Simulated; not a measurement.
Input file:

```
crystal:
  periodic: [false, false, false]
  atoms:
    - { symbol: Ga, position_ang: [-1.434438, 0.022683, -0.582594] }
    - { symbol: O, position_ang: [1.307463, 0.341913, 0.965724] }
    - { symbol: S, position_ang: [-0.650078, -1.799987, -0.924028] }
    - { symbol: H, position_ang: [1.027832, -0.566383, 0.726898] }
    - { symbol: H, position_ang: [-2.095767, 1.395786, -0.376758] }
    - { symbol: H, position_ang: [1.844989, 0.605988, 0.190858] }
basis:
  gaussian: { orbitals: def2-SVP }
hamiltonian:
  xc: lda
relax:
  f_tol: 0.03
  max_steps: 50
output:
  orbitals: {}
```

Command:

```sh
dft run input.yaml --threads 2 --pin off --max-ram 3072MiB --backend cpu --events-out ev --progress --plain --runs-dir out
```

The fields are those of the relaxed geometry.

Method: RKS LDA/def2-SVP.

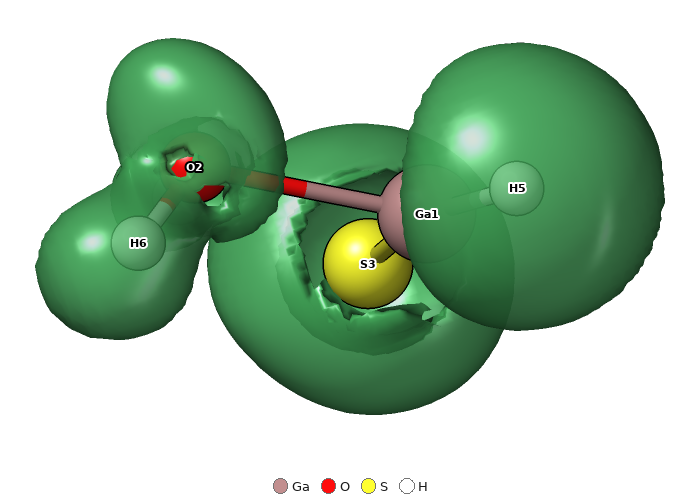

GaH3OS. Isosurface of the ELF at 0.8 (green), seen from one side. Only the valence region is drawn (cores and ρ < 0.01 e/Å³ removed).

Question: Describe the localisation domains.

Answer: The surface consists of one region around a hydrogen nucleus, one ring or bowl of non-bonding electrons around S and one joined region spread over several atoms (H, O), in which their bonds and any lone pairs are merged.

Values along some short contacts:
Ga–S (2.05 Å): the ELF peaks at about 0.80 in the valence shell of S, 0.8 Å from its nucleus, and is about 0.60 at the midpoint. Ga–O (2.10 Å): the ELF peaks at about 0.90 in the valence shell of O, 0.6 Å from its nucleus, and is about 0.20 at the midpoint.

Time and hardware: the LDA/def2-SVP relaxation behind this (6 atoms in its input) took 11 s of wall time on 2 threads of Arm Neoverse V1, with a peak memory of 0.14 GiB. The host was shared, and the program was a development build.
